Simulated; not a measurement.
# revPBE/6-31G(d) (spherical functions) run of C6H7N (1-cyclopentenecarbonitrile)

Aim: the energy change on altering one bond length of C6H7N (1-cyclopentenecarbonitrile) at revPBE/6-31G* (spherical functions), from 2 runs. 

Program for the calculation: unnamed code.

38 further runs of the same task are left out: 38 set aside as unsound or not needed. Runs told in other sessions of the task aren't counted.

**1. The structure to begin with**

The species is C6H7N (14 atoms), meant as a singlet with charge 0. As SMILES, `N#CC1=CCCC1`. The coordinates come from a PBE0-D4/def2-TZVP relaxation. This is one conformer, not always the lowest.

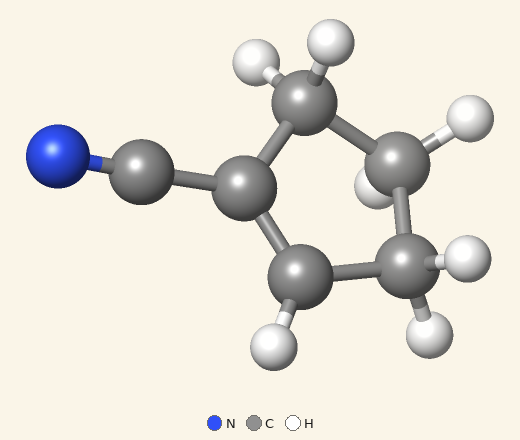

Viewed from a chosen angle; nitrogen blue, carbon grey, hydrogen white.

**2. The energy at revPBE/6-31G(d) (spherical functions)**

in.yaml

```yaml
crystal:
  periodic: [false, false, false]
  atoms:
    - {symbol: N, position_ang: [-2.784540, -1.158910, 1.980690]}
    - {symbol: C, position_ang: [-1.876520, -0.851440, 1.340520]}
    - {symbol: C, position_ang: [-0.769580, -0.430920, 0.559820]}
    - {symbol: C, position_ang: [0.062540, -1.243800, -0.095510]}
    - {symbol: C, position_ang: [1.155860, -0.480100, -0.769560]}
    - {symbol: C, position_ang: [0.660610, 0.974080, -0.709850]}
    - {symbol: C, position_ang: [-0.364610, 1.016320, 0.432900]}
    - {symbol: H, position_ang: [-0.016590, -2.323870, -0.104290]}
    - {symbol: H, position_ang: [1.343980, -0.824430, -1.789770]}
    - {symbol: H, position_ang: [2.095820, -0.620230, -0.219900]}
    - {symbol: H, position_ang: [0.160840, 1.220660, -1.649340]}
    - {symbol: H, position_ang: [1.470280, 1.691410, -0.573410]}
    - {symbol: H, position_ang: [-1.212850, 1.670460, 0.221800]}
    - {symbol: H, position_ang: [0.074790, 1.360770, 1.375890]}
basis:
  gaussian: {orbitals: 6-31G_st_-spherical.json}
hamiltonian: {xc: {name: revPBE}}
accuracy: high
output: {orbitals: {seedname: orbitals}}
```

The basis set 6-31G* is read from a file made from the Basis Set Exchange's data (not shown).

Command:

```sh
$ dft run in.yaml --threads 1 --pin off --max-ram 3480MiB --events-out events.jsonl --progress --plain --runs-dir runs
```

Standard output:

```text
Warning: RAYON_NUM_THREADS=1 ignored (pool sized by the plan → 1); use --threads N
Functional definition: revPBE
  name "revPBE"
  parameter kappa = 1.245
  parameter beta = 0.06672455060314922
  exchange = pbe_x(kappa = kappa, mu = beta*pi^2/3)
  correlation = pbe_c(beta = beta)
2797 factors; integrals over basis functions are off by at most 4.3e-9 eV
mean field evaluation 1: about -7812.6337 eV, gradient 6.5e1 eV
mean field evaluation 2: about -7797.2833 eV, gradient 1.0e2 eV
mean field evaluation 4: about -7822.7636 eV, gradient 8.9e0 eV
mean field evaluation 8: about -7822.9430 eV, gradient 4.9e-1 eV
mean field evaluation 16: about -7822.9292 eV, gradient 4.7e-5 eV
mean field -7822.92916519 eV, -287.4873442489 hartree, gradient 1.9e-8 eV, S^2 0.000000; 0 other end points of the search recorded, 0 dependent functions left out
reference -7822.92916829 eV, -287.4873443627 hartree; 25, 25 occupied and 87, 87 virtual orbitals, 2797 factors
Total energy: -7822.92916829 eV, -287.4873443627 hartree
```

Wall time 14 s (1 thread of Arm Neoverse V2, shared host); peak memory 0.37 GiB.

**3. The distorted shape at the same level**

molecule.yaml

```yaml
crystal:
  periodic: [false, false, false]
  atoms:
    - {symbol: N, position_ang: [-2.689584, 0.137173, 1.991226]}
    - {symbol: C, position_ang: [-1.781564, 0.444643, 1.351056]}
    - {symbol: C, position_ang: [-0.674624, 0.865163, 0.570356]}
    - {symbol: C, position_ang: [0.157496, 0.052283, -0.084974]}
    - {symbol: C, position_ang: [1.250816, 0.815983, -0.759024]}
    - {symbol: C, position_ang: [0.755566, 2.270163, -0.699314]}
    - {symbol: C, position_ang: [-0.269654, 2.312403, 0.443436]}
    - {symbol: H, position_ang: [-0.016590, -2.323870, -0.104290]}
    - {symbol: H, position_ang: [1.438936, 0.471653, -1.779234]}
    - {symbol: H, position_ang: [2.190776, 0.675853, -0.209364]}
    - {symbol: H, position_ang: [0.255796, 2.516743, -1.638804]}
    - {symbol: H, position_ang: [1.565236, 2.987493, -0.562874]}
    - {symbol: H, position_ang: [-1.117894, 2.966543, 0.232336]}
    - {symbol: H, position_ang: [0.169746, 2.656853, 1.386426]}
basis:
  gaussian:
    orbitals: 6-31G_st_-spherical.json
hamiltonian:
  xc: {name: revPBE}
accuracy: high
output: {orbitals: {seedname: orbitals}}
```

The basis set 6-31G* is read from a file made from the Basis Set Exchange's data (not shown).

Command:

```sh
$ dft run molecule.yaml --threads 1 --pin off --max-ram 3480MiB --events-out events.jsonl --progress --plain --runs-dir runs
```

Standard output, cut to the lines that bear on the results:

```text
Warning: RAYON_NUM_THREADS=1 ignored (pool sized by the plan → 1); use --threads N
[... 6 set-up lines as earlier in the session ...]
2803 factors; integrals over basis functions are off by at most 3.8e-9 eV
mean field evaluation 1: about -7802.0965 eV, gradient 7.1e1 eV
mean field evaluation 2: about -7772.6641 eV, gradient 1.2e2 eV
mean field evaluation 4: about -7815.1669 eV, gradient 3.0e1 eV
mean field evaluation 8: about -7818.2401 eV, gradient 5.6e-1 eV
mean field evaluation 16: about -7818.2269 eV, gradient 5.8e-4 eV
mean field -7818.22685797 eV, -287.3145376458 hartree, gradient 5.7e-8 eV, S^2 0.000000; 0 other end points of the search recorded, 0 dependent functions left out
reference -7818.22686140 eV, -287.3145377720 hartree; 25, 25 occupied and 87, 87 virtual orbitals, 2803 factors
Total energy: -7818.22686140 eV, -287.3145377720 hartree
```

Run time: 14 s. Hardware: 1 thread of Arm Neoverse V2, shared host; peak memory 0.37 GiB.

**4. Summary of results**

Level: revPBE/6-31G* (spherical functions).

```
                                                         quantity          value
                                        first shape: total energy  -287.48734 Eh
                                         first shape: HOMO energy       -6.12 eV
                                         first shape: LUMO energy       -1.69 eV
                                       first shape: HOMO–LUMO gap        4.42 eV
                                    distorted shape: total energy  -287.31454 Eh
                                     distorted shape: HOMO energy       -6.30 eV
                                     distorted shape: LUMO energy       -4.29 eV
                                   distorted shape: HOMO–LUMO gap        2.01 eV
energy change with the C4–H8 bond stretched from 1.083 to 2.383 Å       4.702 eV
```

One bond (distorted shape) is far stretched, which a spin-restricted single reference describes badly; a broken-symmetry solution may lie lower. With the C4–H8 bond stretched from 1.083 to 2.383 Å the energy rises by 4.70 eV (108 kcal/mol). The first shape isn't relaxed at this level, so the change isn't measured from a minimum. A restricted reference can't describe the breaking bond well at this length.
